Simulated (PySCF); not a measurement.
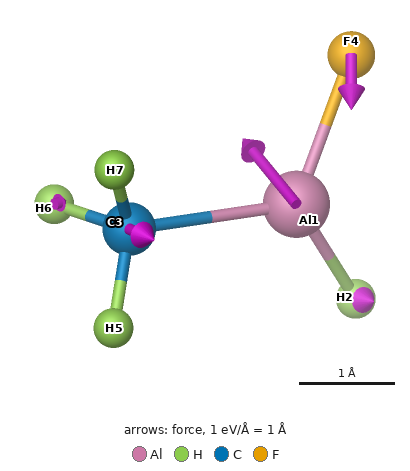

Starting geometry of CH4AlF with the computed forces as purple arrows. Style: ball-and-stick. Shown at a tilt.

Computed with RKS PBE0-D4/def2-TZVP, density fitting in PySCF. 

> Is this structure relaxed? If not, where do the atoms go?

It isn't relaxed: the largest force vector, on Al1, is 1.23 eV/Å. The final displacements follow the starting forces only in part (cosine between the two patterns 0.68). The largest move after the best rigid fit is that of Al1, 0.17 Å. Largest moves by element: Al 0.17 Å, H 0.09 Å, F 0.08 Å, C 0.02 Å. Among the contacts that change: Al1–F4 1.675 → 1.654 Å, Al1–C3 1.952 → 1.938 Å, Al1–H2 1.590 → 1.580 Å. Bond angles that change, for instance: H2–Al1–C3 123.2° → 126.0°. The energy falls by 2.59 kcal/mol in 9 geometry steps.

Timing: the PBE0-D4/def2-TZVP relaxation behind this (7 atoms in its input) took 1.8 min of wall time on 4 threads of Intel Xeon at 2.5 GHz. The host was shared with other jobs.
